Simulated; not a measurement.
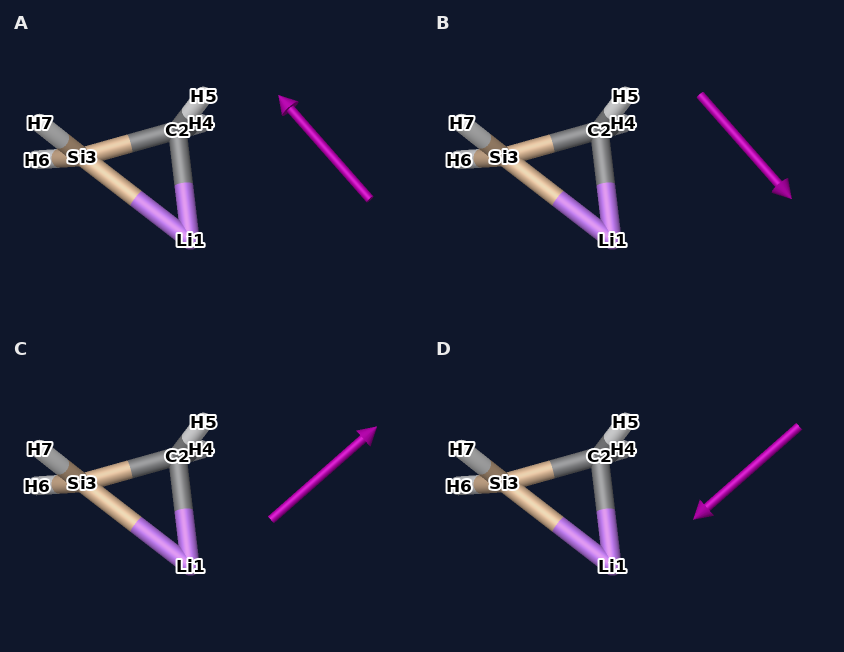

The same molecule four times, each with an arrow. The species is neutral and a spin doublet. The computed structure is the end point of a PBE0-D4/def2-TZVP optimisation. No frequency run is at hand to confirm it as a minimum. Method: UKS PBE0-D4/def2-TZVP.

**Which arrow points along the dipole moment, from the negative to the positive end?**

B. The dipole moment is 4.88 D; it points from the side of H6, H7 to the side of Li1 (the outermost atoms at the two ends).

Timing: the PBE0-D4/def2-TZVP run behind this (7 atoms in its input) took 12 s of wall time on 2 threads of Arm Neoverse V2. The host was shared, so the time is rough. The program was a development build.
